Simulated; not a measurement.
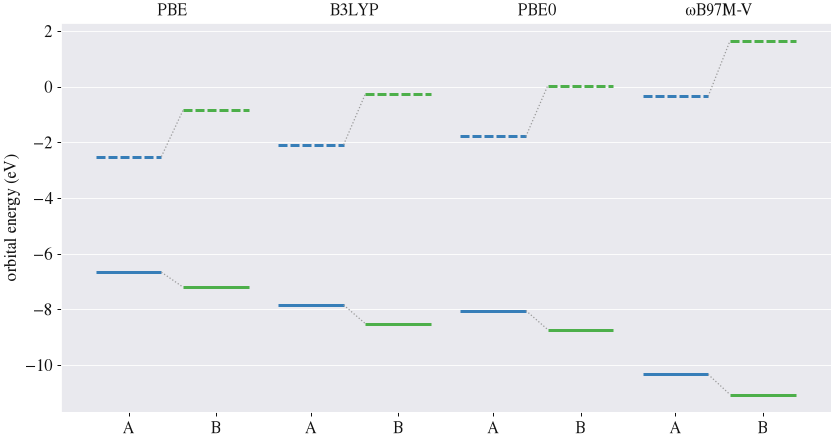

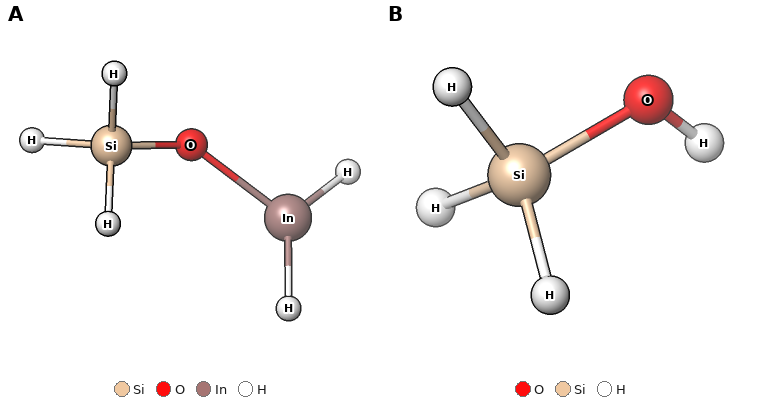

One change: A, InSiH₅O (SMILES [SiH3][O][InH2]), becomes B, SiH₄O (SMILES O[SiH3]). InH₂ on O is replaced by H. HOMO (solid) and LUMO (dashed) computed in def2-TZVPP at PBE0-D4/def2-TZVP geometries, both minima by their frequencies, gas phase. Empty levels above zero depend strongly on the basis.

Question: What does the change do to HOMO and LUMO?

Answer: PBE: the HOMO falls by 0.54 eV, the LUMO rises by 1.68 eV, and the separation goes from 4.15 to 6.38 eV. B3LYP: the HOMO falls by 0.67 eV, the LUMO rises by 1.84 eV, and the separation goes from 5.76 to 8.27 eV. PBE0: the HOMO falls by 0.68 eV, the LUMO rises by 1.83 eV, and the separation goes from 6.26 to 8.77 eV. ωB97M-V: the HOMO falls by 0.73 eV, the LUMO rises by 2.00 eV, and the separation goes from 9.99 to 12.71 eV.

Question: Do the functionals agree on the effect?

Answer: They agree on the direction for both levels; the HOMO shift lies between −0.73 and −0.54 eV and the LUMO shift between 1.68 and 2.00 eV, while the separations themselves differ by up to 6.3 eV between functionals.

Note: core potentials past krypton; spin-orbit coupling is left out, and with In it can shift these values.
